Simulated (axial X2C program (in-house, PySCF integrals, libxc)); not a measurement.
# Relativistic diatomic calculation for INb⁻

INb⁻, single determinant with M_S = 5/2 and |Λ| = 0. Level asked for: PBE0, spin-free X2C-1e, I dyall-acv3z, Nb dyall-acv3z (cores contracted) (axial X2C program (in-house, PySCF integrals, libxc)).

**The input**
```
{"zs": [53, 41], "q": -1, "bas": ["dyall-acv3z", "dyall-acv3z"], "levels": ["PBE0", "HF", "BP86"], "cc": true, "r0": 2.8, "thr": -1.0, "nmax": 90, "npts": 10, "nst": 2, "ntry": 6}
```

The line is the task of a batch: nuclear charges, charge, bases, the levels to run, a first guess of the distance and further settings. This report covers PBE0 without spin-orbit coupling. The log is that of the reference distance 2.838 Å.

The run was one of a batch that the task file lists, launched with:
```bash
python <driver script> task.json out
```

**Log**
```
spin-free X2C-1e  PBE0
basis functions 303  fitting functions 1444  grid points 5805
iter        total energy     max residual
   1     -10931.081657054     6.97e+00
   2     -10934.539180168     2.61e-02
   3     -10934.331249831     9.51e-02
   4     -10934.561191822     1.56e-02
   5     -10934.572679827     1.25e-03
   6     -10934.572781713     2.38e-03
   7     -10934.572957868     5.39e-04
   8     -10934.572975846     1.73e-04
   9     -10934.572980518     8.36e-05
  10     -10934.572982814     3.40e-05
  11     -10934.572983265     1.54e-05
  12     -10934.572983309     4.61e-06
  13     -10934.572983312     1.41e-06
  14     -10934.572983312     3.75e-07
converged
one-electron -15854.35190299  Coulomb 4817.40022818  exact exchange -74.58643726  xc functional -228.21530794  nuclear repulsion 405.18043669
```

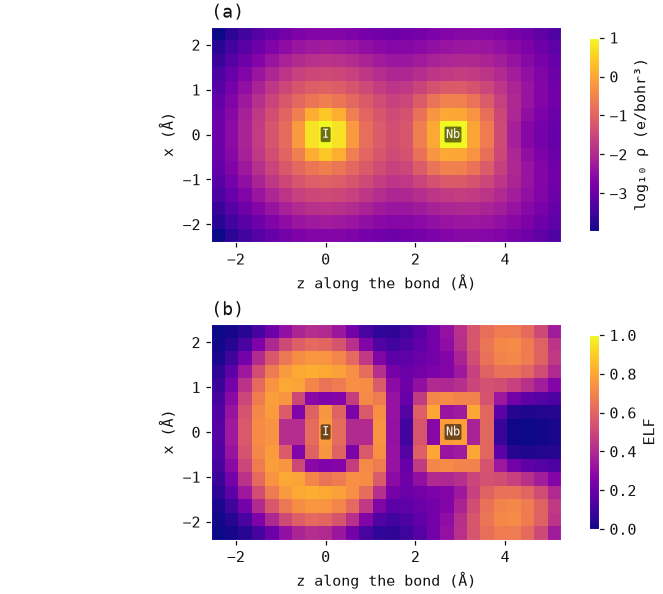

**Figure 1.** (a) electron density on a logarithmic scale; (b) electron localisation function, in a plane that holds the axis, at 2.84 Å, on points 0.3 Å apart (one half computed, the other mirrored); the structure near the nuclei is finer than these points.

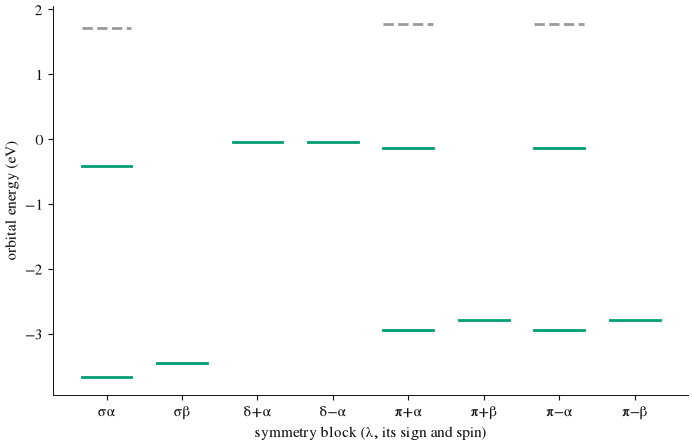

**Figure 2.** Orbital energies near the frontier at 2.84 Å, filled (solid) and empty (dashed); a label such as π−α means λ = −1 and α spin. The highest filled orbital (δ−α; 99 % Nb d) lies at −0.04 eV, the lowest empty one (σα; 86 % Nb p, 11 % Nb s) at 1.72 eV.

**Outcome**

- outcome: not converged in a step after the SCF shown
- largest ⟨S²⟩ along the curve: 8.76
- hardware: 1 thread of AMD EPYC (Zen 3), 128 GiB of memory available, shared host
- wall time: 7.7 s

**What went wrong**

The SCF whose log is shown converged, but a later step did not. The run therefore gave no full result.
